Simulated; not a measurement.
A series of calculations on SiNH5O and related structures

## 1. Relaxation

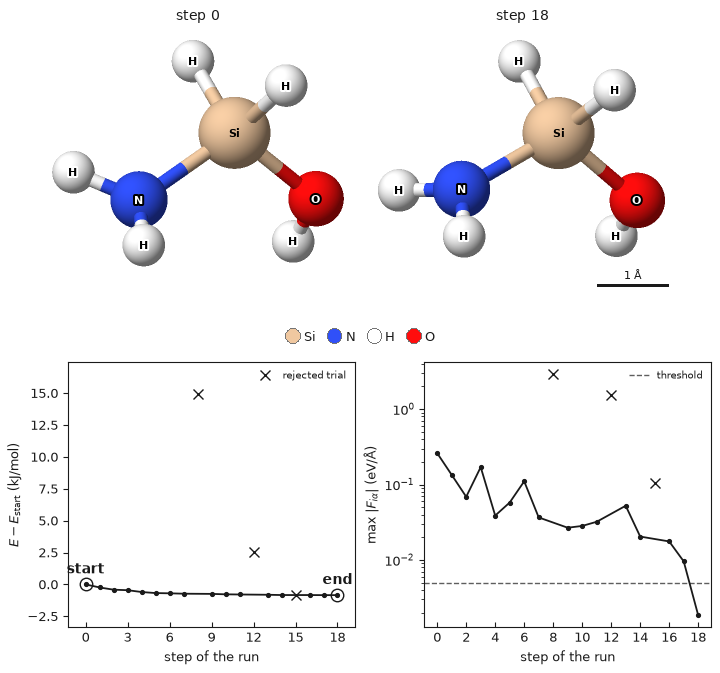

First and last geometry of a relaxation of SiNH$_{5}$O, with the history of the run. Style: ball-and-stick. Shown at a tilt.

Level of theory: RKS PBE0-D4/def2-TZVP. (force threshold 0.005 eV/Å; at most 200 steps)

**What do the curves and the structures tell?**

It converged. Over 15 accepted moves (18 points after the start) the energy falls by 0.84 kJ/mol. The largest force component goes from 0.26 to 0.0019 eV/Å. The line search rejected the trial steps at points 8, 12, 15 of the run, counted from 0. An H atom moves most after the best rigid fit: 0.35 Å. By element the largest moves are H 0.35 Å, N 0.23 Å, O 0.05 Å, Si 0.03 Å. Near-neighbour distances that change, for instance: N–Si 1.720 → 1.705 Å, O–Si 1.640 → 1.649 Å, H–O 0.964 → 0.958 Å, H–Si 1.484 → 1.479 Å. Among the angles between lasting bonds that change: N–Si–O 111.2° → 116.3°, N–Si–H 114.9° → 110.4°, Si–N–H 119.2° → 122.4°.

## 2. Relaxation

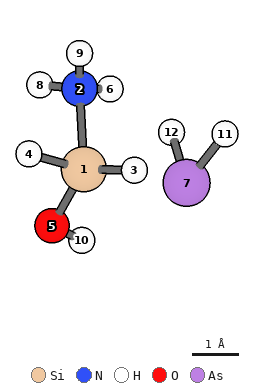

SiAsNH$_{8}$O (started from a transition state, displaced along its imaginary mode), before the relaxation. The picture is a ball-and-stick view, seen at a tilt.

Computed with an electronic-structure code, RKS PBE0-D4/def2-TZVP.

Input
```yaml
crystal:
  periodic: [false, false, false]
  atoms:
    - {symbol: Si, position_ang: [-0.445785, -1.031543, -0.062606]}
    - {symbol: N, position_ang: [0.419709, 0.124278, 1.266368]}
    - {symbol: H, position_ang: [0.588484, -1.726118, -0.868430]}
    - {symbol: H, position_ang: [-0.763320, -2.058197, 1.013064]}
    - {symbol: O, position_ang: [-2.000879, -0.654610, -0.441360]}
    - {symbol: H, position_ang: [0.705596, 0.765089, 0.795021]}
    - {symbol: As, position_ang: [0.305911, 1.165155, -1.839616]}
    - {symbol: H, position_ang: [-0.279775, 0.462920, 1.942930]}
    - {symbol: H, position_ang: [1.147087, -0.369102, 1.805091]}
    - {symbol: H, position_ang: [-1.972388, 0.030023, -1.121799]}
    - {symbol: H, position_ang: [1.816935, 0.883710, -1.679214]}
    - {symbol: H, position_ang: [0.478524, 2.408495, -0.809450]}
basis:
  gaussian: {orbitals: def2-TZVP}
hamiltonian: {xc: pbe0, dispersion: d4}
relax: {f_tol: 0.005, max_steps: 200}
```

Command:
```bash
dft run in.yaml --threads 8 --pin off --events-out ev --progress --plain --max-ram 19148MiB
```

### What does the optimiser find from here?

Over 59 accepted moves (65 points after the start) the energy falls by 195.5 kJ/mol. The largest force component goes from 10 to 0.0043 eV/Å. The line search rejected the trial steps at points 16, 17, 30, 31, 34, 40 of the run, counted from 0. H11 moves most after the best rigid fit: 2.67 Å. Largest moves by element: H 2.67 Å, O 0.96 Å, N 0.94 Å, As 0.71 Å, Si 0.67 Å. Near-neighbour distances that change, for instance: Si1–N2 1.962 → 2.803 Å, Si1–As7 2.924 → 2.377 Å, N2–H6 0.845 → 1.013 Å, As7–H12 1.624 → 1.525 Å. New bonds form, among them: Si1–As7 (2.92 → 2.38 Å). Bonds break, among them: Si1–N2 (1.96 → 2.80 Å). Bond angles that change, for instance: H3–Si1–O5 129.9° → 107.9°, Si1–O5–H10 107.3° → 117.4°, H3–Si1–H4 102.3° → 112.5°. Cost: 2.3 min on 8 threads of Arm Neoverse V2, with other jobs on the host.

Step by step:

```csv
step,"E − E(0), kJ/mol","largest force component, eV/Å",note
0,0.00,10.3281,
1,-107.78,1.4169,
2,-111.92,0.7129,
3,-117.73,0.3534,
4,-119.58,0.2500,
5,-123.42,0.4196,
6,-124.65,0.8521,
7,-131.20,0.5158,
8,-137.82,0.7406,
9,-148.10,0.7677,
10,-161.12,0.6323,
13,-185.90,0.2383,
16,-187.91,0.4799,rejected
19,-189.50,0.0367,
22,-189.69,0.1531,
24,-189.87,0.0457,
27,-190.02,0.0787,
30,-189.83,0.3450,rejected
33,-190.44,0.0622,
36,-190.70,0.0664,
39,-191.29,0.1044,
42,-191.92,0.1511,
45,-192.49,0.3055,
48,-194.41,0.2261,
51,-195.14,0.0273,
53,-195.31,0.0968,
56,-195.43,0.0747,
59,-195.48,0.0536,
62,-195.50,0.0155,
65,-195.50,0.0043,
```

The structure at the end:

```xyz
12

Si   -0.7554   -0.5266   -0.3746
N     1.2616   -0.2001    1.5438
H     0.0602   -1.7708   -0.3348
H    -1.4169   -0.2428    0.9171
O    -2.0429   -0.7927   -1.3921
H     2.2043   -0.3382    1.2001
As    0.5929    1.2508   -1.1944
H     1.2570    0.6543    2.0880
H     1.0514   -0.9639    2.1748
H    -1.8472   -1.0135   -2.3031
H     0.0899    2.2144   -0.1307
H    -0.4548    1.7293   -2.1939
```

The end point in the same view:

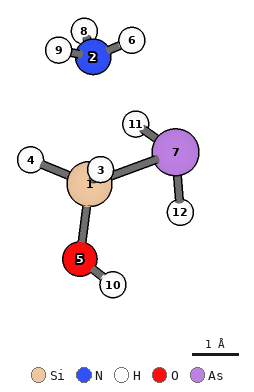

## 3. Reaction

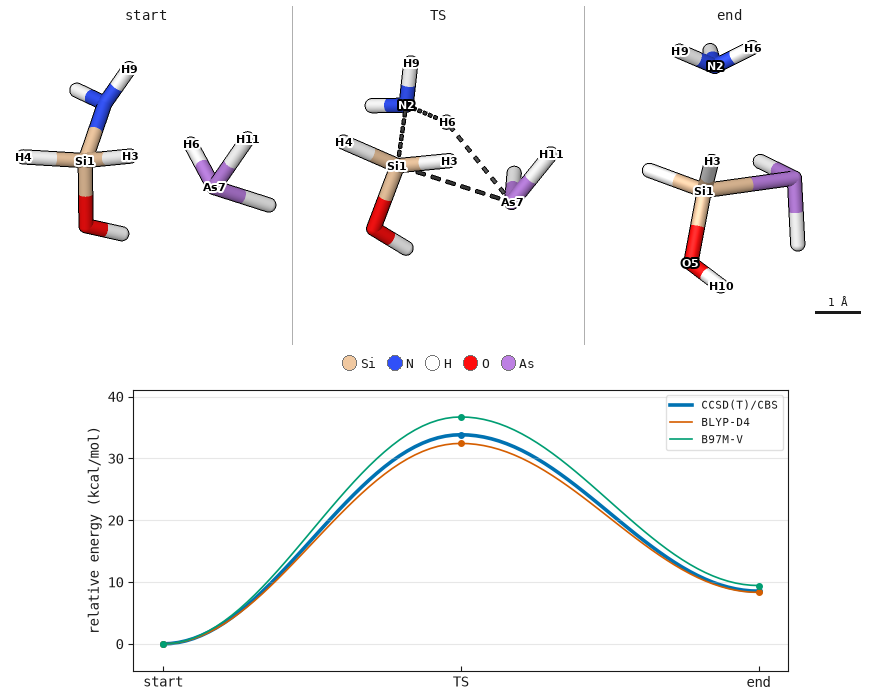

A reaction step of SiAsNH8O, with its energy diagram. Style: stick. Shown at a tilt. Dashed sticks mark bonds that form or break.

Stationary points at PBE0-D4/def2-TZVP, single-point energies with CCSD(T)/CBS, BLYP-D4, B97M-V (def2-TZVPP where no basis is named). The energies are electronic, without zero-point or thermal terms, and both ends are the minima reached downhill from the saddle, with any fragments still in contact. CCSD(T)/CBS stands for a frozen-core estimate: MP2 correlation extrapolated from def2-TZVPP and def2-QZVPP, CCSD(T) minus MP2 from the smaller set.

Question: Describe the step and its energetics.

Answer: Counted by bonded pieces, the start holds AsH₃ + SiH₅NO and the end holds NH₃ + SiAsH₅O. From the start over the saddle to the end, bonds form: As–Si (3.97 → 3.17 → 2.38 Å), H–N (3.40 → 1.07 → 1.01 Å). Bonds break: N–Si (1.72 → 1.87 → 2.80 Å), As–H (1.52 → 2.30 → 3.29 Å). The saddle has one imaginary mode, 216i cm⁻¹. With CCSD(T)/CBS the barrier is 33.8 kcal/mol from the start and 25.3 kcal/mol from the end, and the end lies 8.5 kcal/mol above the start.

| level | barrier from the start (kcal/mol) | barrier from the end (kcal/mol) | the end less the start (kcal/mol) |
| --- | --- | --- | --- |
| CCSD(T)/CBS | 33.8 | 25.3 | 8.5 |
| BLYP-D4 | 32.4 | 24.1 | 8.3 |
| B97M-V | 36.7 | 27.3 | 9.4 |

Against CCSD(T)/CBS, BLYP-D4 comes closest on the barrier from the start (−1.4 kcal/mol) and B97M-V misses most (+2.9 kcal/mol).

Limits of the set-up: the start holds two separate molecules, 2.7 Å apart at their closest, whose relative position is a soft coordinate.
